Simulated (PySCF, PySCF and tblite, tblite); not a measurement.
# C6H7NO: conformers and averaged spectra

Which conformers does C6H7NO (`N#C[C@H]1CC[C@@H]2O[C@@H]21`) populate, and what do their averaged NMR parameters look like?

Computed with tblite 0.8.0 (tight binding) and PySCF 2.14.0 (DFT, with response routines of our own); each step states its level. Atoms count from 0 throughout.

## Step 1: The starting structure

15 atoms, charge 0, multiplicity 1; geometry from: MMFF94s geometry.

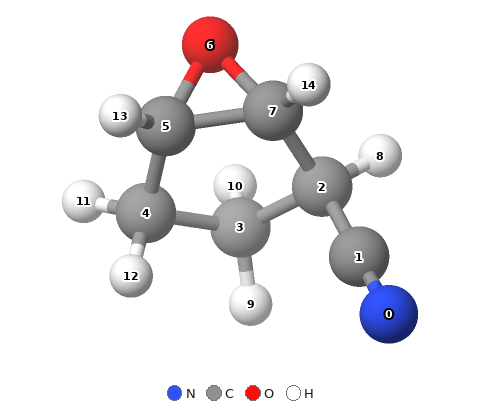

The starting geometry (nitrogen blue, carbon grey, oxygen red, hydrogen white), atoms numbered.

## Step 2: GFN2-xTB relaxation, conformer 1

The job: settings as JSON, then the geometry in Å.

```
{"job": {"xc": "GFN2-xTB", "basis": "xTB", "kind": "relax"}, "charge": 0, "multiplicity": 1}
N      2.609500     0.117600     1.641700
C      1.882800     0.248000     0.725300
C      0.990800     0.391300    -0.407700
C      0.267200    -0.917800    -0.769700
C     -0.988600    -0.966400     0.139700
C     -1.318800     0.472400     0.395900
O     -1.293100     1.348600    -0.740500
C     -0.109100     1.301400     0.089600
H      1.506800     0.812700    -1.275100
H      0.888800    -1.816600    -0.631600
H     -0.055400    -0.890700    -1.812200
H     -1.816600    -1.491300    -0.357200
H     -0.769800    -1.471400     1.086900
H     -1.948200     0.689300     1.235800
H      0.149400     2.180800     0.657300
```

The run is started by

```console
$ OMP_NUM_THREADS=1 python ens_run.py task.json out
```

The driver reads the study from task.json and runs its stages one after another.

Output:

```text
step      E/eV     max force
  0    -635.17917    3.992
  1    -634.85305   14.154
  2    -635.32715    1.660
  3    -635.35157    0.768
  4    -635.36747    0.300
  5    -635.37671    0.401
  6    -635.38343    0.284
  7    -635.38677    0.162
  8    -635.38852    0.120
  9    -635.39012    0.173
 10    -635.39144    0.133
 11    -635.39258    0.092
 12    -635.39381    0.102
 13    -635.39527    0.140
 14    -635.39666    0.123
 15    -635.39764    0.084
 16    -635.39835    0.083
 17    -635.39906    0.092
 18    -635.39977    0.111
 19    -635.40034    0.076
 20    -635.40076    0.055
 21    -635.40113    0.054
 22    -635.40150    0.076
 23    -635.40182    0.063
 24    -635.40201    0.034
 25    -635.40201    0.034
 26    -635.40207    0.055
 27    -635.40223    0.044
 28    -635.40231    0.030
 29    -635.40240    0.028
 30    -635.40255    0.027
 31    -635.40262    0.024
 32    -635.40271    0.020
 33    -635.40277    0.020
 34    -635.40282    0.021
 35    -635.40286    0.020
 36    -635.40290    0.016
 37    -635.40293    0.012
 38    -635.40295    0.009
 39    -635.40296    0.009
 40    -635.40297    0.008
 41    -635.40298    0.008
 42    -635.40299    0.008
 43    -635.40300    0.009
 44    -635.40301    0.010
 45    -635.40303    0.011
 46    -635.40305    0.011
 47    -635.40306    0.009
 48    -635.40307    0.007
 49    -635.40308    0.007
 50    -635.40309    0.007
 51    -635.40309    0.005
 52    -635.40309    0.003
```

The energy fell by 0.224 eV, and the atoms moved 0.07 Å (root mean square).

## Step 3: Shieldings, conformer 1: PBE0/pcSseg-1

The job: settings as JSON, then the geometry in Å.

```
{"job": {"xc": "PBE0", "basis": "pcSseg-1", "kind": "nmr", "pop": true}, "charge": 0, "multiplicity": 1}
N      2.657853     0.005085     1.560969
C      1.923152     0.190469     0.705230
C      0.986694     0.402910    -0.371001
C      0.262086    -0.909558    -0.751529
C     -0.977101    -0.977259     0.153040
C     -1.316489     0.476926     0.404030
O     -1.267750     1.297999    -0.730827
C     -0.148672     1.304771     0.103475
H      1.522741     0.831784    -1.223183
H      0.908372    -1.777747    -0.632547
H     -0.049490    -0.842128    -1.793574
H     -1.794119    -1.517058    -0.323305
H     -0.747093    -1.452740     1.108051
H     -2.046782     0.742193     1.157500
H      0.082184     2.232342     0.611759
```

Output:

```text
coarse grid: 13008 points
cycle   1  E = -362.1644739239  dE =  1.473e+00  |g| = 6.582e-01  |ddm| = 3.621e+00
cycle   2  E = -361.9418828599  dE =  2.226e-01  |g| = 1.251e+00  |ddm| = 1.763e+00
cycle   3  E = -362.2498126462  dE = -3.079e-01  |g| = 1.651e-01  |ddm| = 1.229e+00
cycle   4  E = -362.2544903366  dE = -4.678e-03  |g| = 8.367e-02  |ddm| = 1.604e-01
cycle   5  E = -362.2558319229  dE = -1.342e-03  |g| = 2.147e-02  |ddm| = 6.987e-02
cycle   6  E = -362.2559255300  dE = -9.361e-05  |g| = 5.008e-03  |ddm| = 2.344e-02
cycle   7  E = -362.2559306403  dE = -5.110e-06  |g| = 1.054e-03  |ddm| = 4.945e-03
final grid: 127056 points
cycle   8  E = -362.3136762292  dE = -3.552e-05  |g| = 1.157e-02  |ddm| = 3.627e-02
cycle   9  E = -362.3136389567  dE =  3.727e-05  |g| = 1.840e-02  |ddm| = 2.387e-02
cycle  10  E = -362.3137022125  dE = -6.326e-05  |g| = 1.614e-03  |ddm| = 1.564e-02
cycle  11  E = -362.3137027224  dE = -5.099e-07  |g| = 3.981e-04  |ddm| = 1.585e-03
cycle  12  E = -362.3137027385  dE = -1.613e-08  |g| = 2.861e-04  |ddm| = 4.177e-04
cycle  13  E = -362.3137027558  dE = -1.728e-08  |g| = 5.091e-05  |ddm| = 2.204e-04
cycle  14  E = -362.3137027564  dE = -5.474e-10  |g| = 8.080e-06  |ddm| = 5.184e-05
converged SCF energy = -362.3137027564

GIAO shielding tensors (ppm)
atom      isotropic    diamagn.    paramagn.     s11        s22        s33       span
  0 N      -34.463     340.005    -374.469   -203.394   -193.177    293.182    496.575
  1 C       62.595     260.679    -198.084    -58.507    -49.303    295.595    354.102
  2 C      157.518     248.357     -90.840    141.903    161.200    169.450     27.548
  3 C      158.685     245.796     -87.110    135.270    162.001    178.785     43.514
  4 C      158.002     246.070     -88.068    138.423    159.527    176.057     37.634
  5 C      132.494     250.908    -118.413     86.422    126.419    184.642     98.220
  6 O      310.478     397.388     -86.910    163.862    373.999    393.573    229.711
  7 C      131.219     248.687    -117.468     88.162    122.345    183.150     94.988
  8 H       28.867      28.482       0.385     24.447     26.946     35.208     10.761
  9 H       29.958      29.389       0.570     25.195     27.880     36.801     11.606
 10 H       29.901      29.714       0.188     25.521     26.533     37.649     12.128
 11 H       29.653      28.622       1.031     25.355     26.774     36.831     11.476
 12 H       29.937      29.768       0.170     25.724     27.235     36.853     11.129
 13 H       28.464      30.185      -1.721     22.110     25.586     37.698     15.588
 14 H       28.445      30.142      -1.697     21.912     26.411     37.013     15.101
```

Run time: 77 s. Hardware: 1 thread of Intel Xeon at 2.50GHz, shared host; peak memory 0.84 GiB.

Key values: HOMO -8.24 eV, LUMO 0.68 eV; dipole 2.50 D.

Orbitals, density, ELF and potential are computed afterwards from the orbital file.

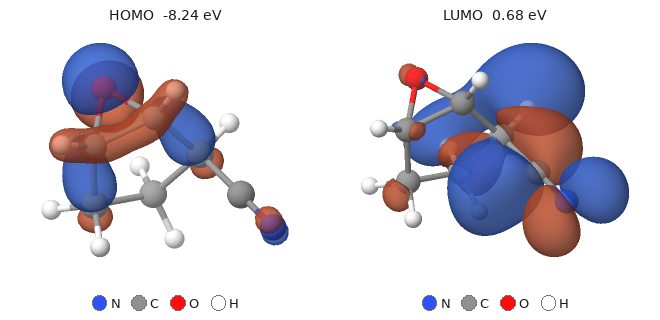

Frontier orbitals at PBE0/pcSseg-1; each surface holds 70 % of the orbital's density, blue and red mark the sign.

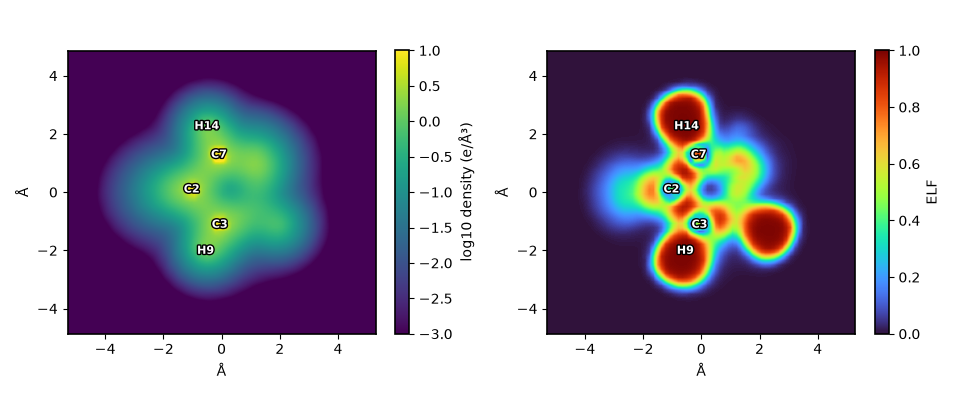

Density (left) and ELF (right) in a plane through or near 5 of the atoms.

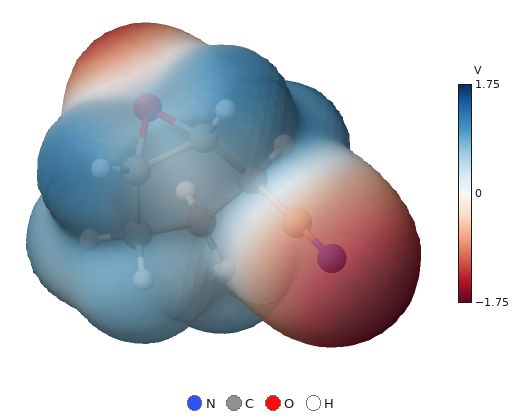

The potential that a unit positive charge feels on the 0.002 e/bohr³ surface, from -1.75 V near N0 to 1.19 V near H8.

## Step 4: Couplings, conformer 1: B3LYP/pcSseg-1+pcJ-1

Changed since step 3:

```diff
@@ -1,2 +1,2 @@
-{"job": {"xc": "PBE0", "basis": "pcSseg-1", "kind": "nmr", "pop": true}, "charge": 0, "multiplicity": 1}
+{"job": {"xc": "B3LYP", "basis": {"default": "pcSseg-1", "H": "pcJ-1"}, "nuclei": ["H", "F", "P", "Si", "B"], "kind": "j"}, "charge": 0, "multiplicity": 1}
 N      2.657853     0.005085     1.560969
```

Output:

```text
coarse grid: 13008 points
cycle   1  E = -362.5621890927  dE =  1.395e+00  |g| = 7.253e-01  |ddm| = 3.375e+00
cycle   2  E = -362.2595911293  dE =  3.026e-01  |g| = 1.431e+00  |ddm| = 2.121e+00
cycle   3  E = -362.6610539535  dE = -4.015e-01  |g| = 2.070e-01  |ddm| = 1.533e+00
cycle   4  E = -362.6687877444  dE = -7.734e-03  |g| = 9.955e-02  |ddm| = 1.983e-01
cycle   5  E = -362.6706637630  dE = -1.876e-03  |g| = 2.987e-02  |ddm| = 8.902e-02
cycle   6  E = -362.6708425482  dE = -1.788e-04  |g| = 6.785e-03  |ddm| = 3.098e-02
cycle   7  E = -362.6708517680  dE = -9.220e-06  |g| = 1.498e-03  |ddm| = 6.942e-03
final grid: 127056 points
cycle   8  E = -362.7457087385  dE = -5.281e-05  |g| = 7.058e-03  |ddm| = 3.201e-02
cycle   9  E = -362.7456948477  dE =  1.389e-05  |g| = 1.098e-02  |ddm| = 1.430e-02
cycle  10  E = -362.7457193092  dE = -2.446e-05  |g| = 1.356e-03  |ddm| = 9.456e-03
cycle  11  E = -362.7457196368  dE = -3.276e-07  |g| = 3.947e-04  |ddm| = 1.452e-03
cycle  12  E = -362.7457196509  dE = -1.406e-08  |g| = 2.866e-04  |ddm| = 3.972e-04
cycle  13  E = -362.7457196682  dE = -1.729e-08  |g| = 4.858e-05  |ddm| = 2.210e-04
cycle  14  E = -362.7457196686  dE = -4.734e-10  |g| = 8.075e-06  |ddm| = 4.671e-05
converged SCF energy = -362.7457196686

Indirect spin-spin couplings (Hz)
  i      j    bonds     total        FC       PSO       DSO        SD
  8 H    9 H    3      0.526     0.689     0.878    -1.041         -
  8 H   10 H    3      9.330     9.219    -0.530     0.641         -
  8 H   11 H    4     -0.723    -0.486     1.445    -1.682         -
  8 H   12 H    4     -0.761    -0.486     1.615    -1.891         -
  8 H   13 H    4     -0.256     0.057     1.849    -2.162         -
  8 H   14 H    3      0.766     0.858     0.662    -0.754         -
  9 H   10 H    2    -13.680   -13.650     2.046    -2.076         -
  9 H   11 H    3      0.399     0.593     0.921    -1.115         -
  9 H   12 H    3      9.143     9.118    -0.259     0.284         -
  9 H   14 H    4      0.478     0.744     1.676    -1.942         -
 10 H   11 H    3      8.745     8.702    -0.364     0.407         -
 10 H   12 H    3     11.507    11.869     2.145    -2.508         -
 10 H   13 H    4     -0.618    -0.322     1.642    -1.938         -
 10 H   14 H    4     -0.592    -0.308     1.640    -1.924         -
 11 H   12 H    2    -13.904   -13.892     2.173    -2.185         -
 11 H   13 H    3      0.657     0.810     0.753    -0.906         -
 11 H   14 H    4     -0.214     0.109     1.849    -2.172         -
 12 H   13 H    3      1.503     1.563     0.192    -0.251         -
 13 H   14 H    3      2.439     2.587     0.432    -0.580         -
```

Wall time 63 s (1 thread of Intel Xeon at 2.50GHz, shared host); peak memory 0.95 GiB.

This run: HOMO -7.95 eV, LUMO 0.39 eV; dipole 2.49 D.

## Step 5: Excited states, conformer 1: PBE0/def2-SVPD

Changed since step 4:

```diff
@@ -1,2 +1,2 @@
-{"job": {"xc": "B3LYP", "basis": {"default": "pcSseg-1", "H": "pcJ-1"}, "nuclei": ["H", "F", "P", "Si", "B"], "kind": "j"}, "charge": 0, "multiplicity": 1}
+{"job": {"xc": "PBE0", "basis": "def2-SVPD", "nstates": 6, "ntriplets": 0, "kind": "uv"}, "charge": 0, "multiplicity": 1}
 N      2.657853     0.005085     1.560969
```

Output:

```text
coarse grid: 13008 points
cycle   1  E = -361.9659543441  dE =  1.403e+00  |g| = 6.291e-01  |ddm| = 6.028e+00
cycle   2  E = -361.7422582876  dE =  2.237e-01  |g| = 1.227e+00  |ddm| = 2.845e+00
cycle   3  E = -362.0481523269  dE = -3.059e-01  |g| = 1.504e-01  |ddm| = 2.036e+00
cycle   4  E = -362.0520102895  dE = -3.858e-03  |g| = 8.045e-02  |ddm| = 2.540e-01
cycle   5  E = -362.0532849738  dE = -1.275e-03  |g| = 2.158e-02  |ddm| = 1.227e-01
cycle   6  E = -362.0533846696  dE = -9.970e-05  |g| = 4.810e-03  |ddm| = 4.665e-02
cycle   7  E = -362.0533895779  dE = -4.908e-06  |g| = 9.776e-04  |ddm| = 1.246e-02
final grid: 127056 points
cycle   8  E = -362.1096291486  dE = -3.997e-05  |g| = 1.090e-02  |ddm| = 1.539e-01
cycle   9  E = -362.1095937746  dE =  3.537e-05  |g| = 1.743e-02  |ddm| = 4.399e-02
cycle  10  E = -362.1096535176  dE = -5.974e-05  |g| = 1.620e-03  |ddm| = 2.804e-02
cycle  11  E = -362.1096540658  dE = -5.481e-07  |g| = 3.675e-04  |ddm| = 2.837e-03
cycle  12  E = -362.1096540788  dE = -1.301e-08  |g| = 2.744e-04  |ddm| = 8.448e-04
cycle  13  E = -362.1096540949  dE = -1.616e-08  |g| = 5.334e-05  |ddm| = 3.909e-04
cycle  14  E = -362.1096540956  dE = -6.422e-10  |g| = 7.441e-06  |ddm| = 1.418e-04
converged SCF energy = -362.1096540956

Static polarisability (au): isotropic 69.583, principal 63.017 65.468 80.264

Singlet excitations
state   eV       nm        f      main configurations
  1   7.5143    165.0   0.00065   H->L 0.82
  2   7.7243    160.5   0.02137   H->L+1 0.86
  3   7.8346    158.3   0.00438   H->L+2 0.43, H-2->L+1 0.15, H->L 0.13
  4   7.9792    155.4   0.00986   H-2->L+1 0.41, H->L+2 0.37
  5   8.2413    150.4   0.01736   H-1->L 0.57, H-3->L+1 0.18, H-2->L 0.09
  6   8.3015    149.4   0.00849   H-3->L 0.24, H-3->L+2 0.16, H-2->L+1 0.10
```

It took 1.7 min on 1 thread of Intel Xeon at 2.50GHz, shared host; peak memory 0.85 GiB.

This run: HOMO -8.31 eV, LUMO 0.41 eV; dipole 2.57 D; S1 7.51 eV.

(Continued in part 2 of 2.)
